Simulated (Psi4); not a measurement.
GaH3: single-point calculation

System: GaH3, SMILES [GaH3].
Method: PBE0/def2-TZVPPD, RKS (Psi4 1.11).

The geometry comes from this level: PBE0-D4/def2-TZVP.

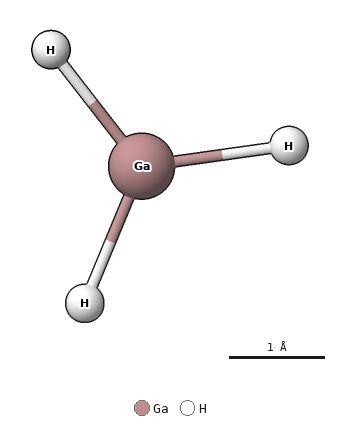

The input geometry (ball-and-stick view, seen on its broad side). Sticks mark near contacts. Bond lengths as drawn: Ga–H 1.57 Å.

### Input file (run.py)
```python
import numpy as np
from ase.calculators.psi4 import Psi4
from ase import Atoms

mol = Atoms(['Ga', 'H', 'H', 'H'], positions=[
    [0.013400, -0.014900, -0.004600],
    [1.252400, 0.343800, 0.887700],
    [-0.552100, -1.477800, -0.009700],
    [-0.658400, 1.088700, -0.893700],
])
calc = Psi4(atoms=mol, method='pbe0', basis='def2-TZVPPD', memory='2200MB', num_threads=1, charge=0, multiplicity=1, label='psi4-calc')
calc.psi4.set_options({'puream': True, 'e_convergence': 1e-09, 'd_convergence': 1e-08, 'scf_type': 'pk', 'dft_radial_points': 99, 'dft_spherical_points': 590})
mol.calc = calc

print(f'energy: {mol.get_potential_energy():.6f} eV')
```

Launched with:
```bash
python run.py
```

### The program's output
```
=> Loading Basis Set <=

    Name: DEF2-TZVPPD
    Role: ORBITAL
    Keyword: BASIS

         ---------------------------------------------------------
                                   SCF
                              RKS Reference
                        1 Threads,   2098 MiB Core
         ---------------------------------------------------------

  ==> Geometry <==

    Molecular point group: c1
    Full point group: C1

    Geometry (in Angstrom), charge = 0, multiplicity = 1:

       Center              X                  Y                   Z               Mass
    ------------   -----------------  -----------------  -----------------  -----------------
         GA          -0.000023812720     0.000008404489     0.000026614217    68.925573500000
         H            1.238976187280     0.358708404489     0.892326614217     1.007825032230
         H           -0.565523812720    -1.462891595511    -0.005073385783     1.007825032230
         H           -0.671823812720     1.103608404489    -0.889073385783     1.007825032230

  Running in c1 symmetry.

  Rotational constants: A =      4.53335  B =      4.53309  C =      2.26661 [cm^-1]
  Rotational constants: A = 135906.45344  B = 135898.64237  C =  67951.31415 [MHz]
  Nuclear repulsion =   31.962558411197463

  Charge       = 0
  Multiplicity = 1
  Electrons    = 34
  Nalpha       = 17
  Nbeta        = 17

  ==> Algorithm <==

  SCF Algorithm Type is PK.
  DIIS enabled.
  MOM disabled.
  Fractional occupation disabled.
  Guess Type is SAD.
  Energy threshold   = 1.00e-09
  Density threshold  = 1.00e-08
  Integral threshold = 1.00e-12

  ==> Primary Basis <==

  Basis Set: DEF2-TZVPPD
    Blend: DEF2-TZVPPD
    Number of shells: 39
    Number of basis functions: 105
    Number of Cartesian functions: 116
    Spherical Harmonics?: true
    Max angular momentum: 3

  ==> DFT Potential <==

   => LibXC <=

    Version 7.1.2

   => Composite Functional: PBE0 <=

    PBE0 Hyb-GGA Exchange-Correlation Functional

    Deriv               =              1
    GGA                 =           TRUE
    Meta                =          FALSE

    Exchange Hybrid     =           TRUE
    MP2 Hybrid          =          FALSE

   => Exchange Functionals <=

    0.7500   Perdew, Burke & Ernzerhof

   => Exact (HF) Exchange <=

    0.2500               HF

   => Correlation Functionals <=

    1.0000   Perdew, Burke & Ernzerhof

   => LibXC Density Thresholds  <==

    XC_HYB_GGA_XC_PBEH:  1.00E-15

   => Molecular Quadrature <=

    Radial Scheme          =       TREUTLER
    Pruning Scheme         =           NONE
    Nuclear Scheme         =       TREUTLER

    Blocking Scheme        =         OCTREE
    BS radius alpha        =              1
    Pruning alpha          =              1
    Radial Points          =             99
    Spherical Points       =            590
    Total Points           =         226009
    Total Blocks           =           1695
    Max Points             =            256
    Max Functions          =            105
    Weights Tolerance      =       1.00E-15

  ==> Integral Setup <==

  Using in-core PK algorithm.
   Calculation information:
      Number of atoms:                   4
      Number of AO shells:              39
      Number of primitives:             67
      Number of atomic orbitals:       116
      Number of basis functions:       105

      Integral cutoff                 1.00e-12
      Number of threads:                 1

  Performing in-core PK
  Using 30974790 doubles for integral storage.
  We computed 304291 shell quartets total.
  Whereas there are 304590 unique shell quartets.

  ==> DiskJK: Disk-Based J/K Matrices <==

    J tasked:                  Yes
    K tasked:                  Yes
    wK tasked:                  No
    Memory [MiB]:              965
    Schwarz Cutoff:          1E-12

  Cached 100.0% of DFT collocation blocks in 0.594 [GiB].

  Minimum eigenvalue in the overlap matrix is 3.8556173688E-04.
  Reciprocal condition number of the overlap matrix is 6.4215349991E-05.
    Using symmetric orthogonalization.

  ==> Pre-Iterations <==

  SCF Guess: Superposition of Atomic Densities via on-the-fly atomic UHF (no occupation information).

   -------------------------
    Irrep   Nso     Nmo
   -------------------------
     A        105     105
   -------------------------
    Total     105     105
   -------------------------

  ==> Iterations <==

                        Total Energy        Delta E     RMS |[F,P]|

   @RKS iter SAD: -1922.97371194555762   -1.92297e+03   0.00000e+00
   @RKS iter   1: -1924.25445524860879   -1.28074e+00   3.19962e-02 ADIIS/DIIS
   @RKS iter   2: -1871.03033369103855    5.32241e+01   9.35514e-02 ADIIS/DIIS
   @RKS iter   3: -1924.86655942831203   -5.38362e+01   3.16973e-02 ADIIS/DIIS
   @RKS iter   4: -1926.34565956285519   -1.47910e+00   3.21985e-03 ADIIS/DIIS
   @RKS iter   5: -1926.36118976033140   -1.55302e-02   1.81381e-04 ADIIS/DIIS
   @RKS iter   6: -1926.36142482656692   -2.35066e-04   4.41646e-05 DIIS
   @RKS iter   7: -1926.36143388265032   -9.05608e-06   9.56250e-07 DIIS
   @RKS iter   8: -1926.36143388899836   -6.34805e-09   3.35546e-07 DIIS
   @RKS iter   9: -1926.36143388922028   -2.21917e-10   5.21844e-08 DIIS
   @RKS iter  10: -1926.36143388922574   -5.45697e-12   3.70203e-09 DIIS
  Energy and wave function converged.

  ==> Post-Iterations <==

   Electrons on quadrature grid:
      Ntotal   =   33.9999998483 ; deviation = -1.517e-07

    Orbital Energies [Eh]
    ---------------------

    Doubly Occupied:

       1A   -372.902131     2A    -46.049663     3A    -40.764922
       4A    -40.760160     5A    -40.760160     6A     -5.560254
       7A     -3.834966     8A     -3.822107     9A     -3.822107
      10A     -0.860909    11A     -0.855064    12A     -0.855064
      13A     -0.848472    14A     -0.848471    15A     -0.467767
      16A     -0.315535    17A     -0.315525

    Virtual:

      18A     -0.066920    19A      0.014244    20A      0.042285
      21A      0.052624    22A      0.052629    23A      0.078016
      24A      0.078016    25A      0.101930    26A      0.101932
      27A      0.131662    28A      0.174624    29A      0.174631
      30A      0.213068    31A      0.234051    32A      0.234051
      33A      0.235850    34A      0.237208    35A      0.281648
      36A      0.281652    37A      0.284898    38A      0.323504
      39A      0.323509    40A      0.330761    41A      0.407532
      42A      0.411311    43A      0.411317    44A      0.499560
      45A      0.499563    46A      0.602455    47A      0.623101
      48A      0.623107    49A      0.791535    50A      0.813209
      51A      0.813210    52A      0.878624    53A      0.910773
      54A      0.910779    55A      0.981772    56A      0.981782
      57A      0.982477    58A      1.069298    59A      1.069307
      60A      1.158886    61A      1.158902    62A      1.198955
      63A      1.228480    64A      1.245702    65A      1.245717
      66A      1.386199    67A      1.538943    68A      1.579272
      69A      1.579304    70A      2.361846    71A      2.374741
      72A      2.374744    73A      2.444555    74A      2.444561
      75A      2.800712    76A      2.820048    77A      2.820059
      78A      3.176268    79A      3.186631    80A      3.260091
      81A      3.260091    82A      3.318567    83A      3.318579
      84A      3.336528    85A      3.521513    86A      3.521539
      87A      3.550056    88A      3.638290    89A      3.638300
      90A      3.795989    91A      3.814191    92A      3.858301
      93A      3.858353    94A      3.917287    95A      3.917338
      96A      3.978814    97A      4.022415    98A      4.022425
      99A      4.071609   100A      4.071633   101A      4.343220
     102A      4.430664   103A      4.666931   104A      4.666982
     105A      5.951383

    Final Occupation by Irrep:
              A
    DOCC [    17 ]
    NA   [    17 ]
    NB   [    17 ]

  @RKS Final Energy: -1926.36143388922574

   => Energetics <=

    Nuclear Repulsion Energy =             31.9625584111974632
    One-Electron Energy =               -2749.2993240050664099
    Two-Electron Energy =                 848.2394441016048177
    DFT Exchange-Correlation Energy =     -57.2641123969614299
    Empirical Dispersion Energy =           0.0000000000000000
    VV10 Nonlocal Energy =                  0.0000000000000000
    Total Energy =                      -1926.3614338892257365

Computation Completed

Properties will be evaluated at   0.000000,   0.000000,   0.000000 [a0]

Properties computed using the SCF density matrix

 Multipole Moments:

 ------------------------------------------------------------------------------------
     Multipole            Electronic (a.u.)      Nuclear  (a.u.)        Total (a.u.)
 ------------------------------------------------------------------------------------

 L = 1.  Multiply by 2.5417464519 to convert [e a0] to [Debye]
 Dipole X            :         -0.0024662            0.0016826           -0.0007837
 Dipole Y            :          0.0008683           -0.0005938            0.0002745
 Dipole Z            :          0.0027160           -0.0018805            0.0008355
 Magnitude           :                                                    0.0011779

 ------------------------------------------------------------------------------------

	total time  =         18 seconds =       0.30 minutes
```

### Standard output
```
energy: -52418.964600 eV
```

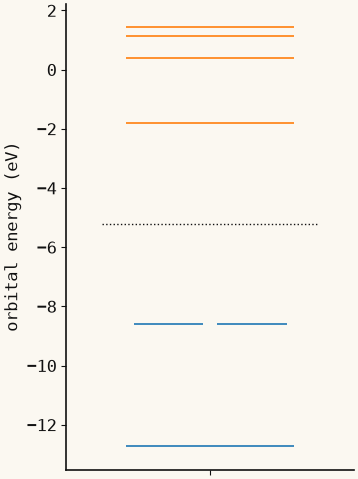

Orbital energies near the frontier; the dotted line parts filled from empty levels, and levels within 0.02 eV of each other stand side by side. Highest filled −8.59 eV, lowest empty −1.82 eV, 6.77 eV apart.

### Results in brief

| quantity | value |
| --- | --- |
| outcome | converged |
| total energy | −1926.361434 hartree |
| basis functions | 105 |
| HOMO | −8.59 eV |
| LUMO | −1.82 eV |
| dipole moment | 0.00 D |
| hardware | 1 thread of Intel Xeon @ 2.50GHz (Skylake/Cascade Lake), 32 GiB of memory available, shared host |
| wall time | 23 s |
| peak memory | 1.1 GiB |
